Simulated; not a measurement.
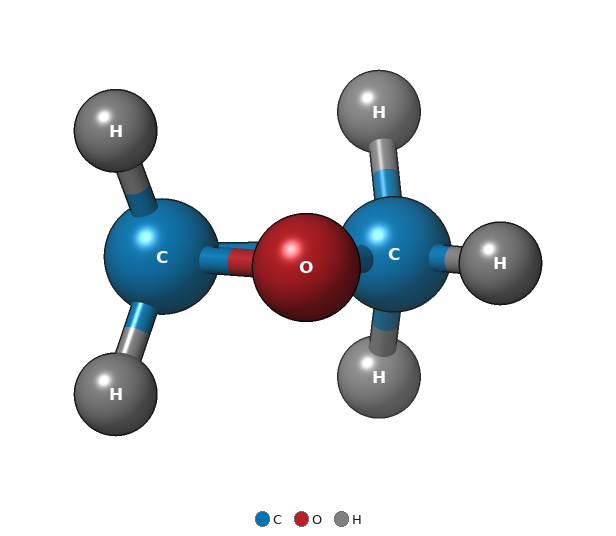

The picture shows the input geometry.

The calculation was set up as follows.

```yaml
crystal:
  periodic: [false, false, false]
  atoms:
    - {symbol: C, position_ang: [-0.766204, 0.502521, -0.235142]}
    - {symbol: O, position_ang: [0.296474, -0.069513, -0.682396]}
    - {symbol: C, position_ang: [0.519227, -0.374483, 0.367431]}
    - {symbol: H, position_ang: [-1.393299, -0.137083, -0.851982]}
    - {symbol: H, position_ang: [-0.418608, 1.470213, -0.590417]}
    - {symbol: H, position_ang: [0.710036, 0.511881, 1.137652]}
    - {symbol: H, position_ang: [1.322487, -0.798250, -0.020631]}
    - {symbol: H, position_ang: [-0.270115, -1.105286, 0.875486]}
basis:
  gaussian: {orbitals: def2-SVPD}
total_charge: -1
hamiltonian: {xc: pbe, dispersion: d4}
relax: {f_tol: 0.03, max_steps: 250}
```

It was started with:

```sh
dft run in.yaml --threads 2 --pin off --events-out ev --progress --plain --max-ram 4352MiB
```

What the program printed (its end):

```
mean field -4192.09037978 eV, -154.0564799559 hartree, gradient 2.2e-5 eV, S^2 0.000000; 1 other end points of the search recorded, 0 dependent functions left out
the calculation of the forces begins
reference -4192.09042099 eV, -154.0564814706 hartree; 13, 13 occupied and 90, 90 virtual orbitals, 843 factors
Total energy: -4192.20753788 eV, -154.0607854369 hartree
Atom 0 at    -1.040639     0.701393    -0.436226 Å, force     0.000505    -0.000438     0.000094 eV/Å
Atom 1 at     0.233750    -0.033906    -0.665514 Å, force    -0.003132     0.001846    -0.000335 eV/Å
Atom 2 at     0.747577    -0.538926     0.528101 Å, force     0.001416    -0.001382     0.001434 eV/Å
Atom 3 at    -1.773354     0.216384    -1.139719 Å, force     0.002017     0.000890     0.000419 eV/Å
Atom 4 at    -0.865411     1.713991    -0.895542 Å, force     0.000136    -0.002165    -0.000222 eV/Å
Atom 5 at     0.958476     0.269856     1.277480 Å, force    -0.000824    -0.000815    -0.000525 eV/Å
Atom 6 at     1.701694    -1.080516     0.299940 Å, force    -0.000389     0.000468    -0.000303 eV/Å
Atom 7 at     0.037905    -1.248275     1.031482 Å, force     0.000272     0.001596    -0.000562 eV/Å
Dipole moment:     0.634687    -0.386205     0.011007 e Å
```

Run time: the run behind this (8 atoms in its input) took 14 s (wall time) on 2 threads of Intel Xeon Platinum 8488C. The host was shared with other jobs. The program was a development build.
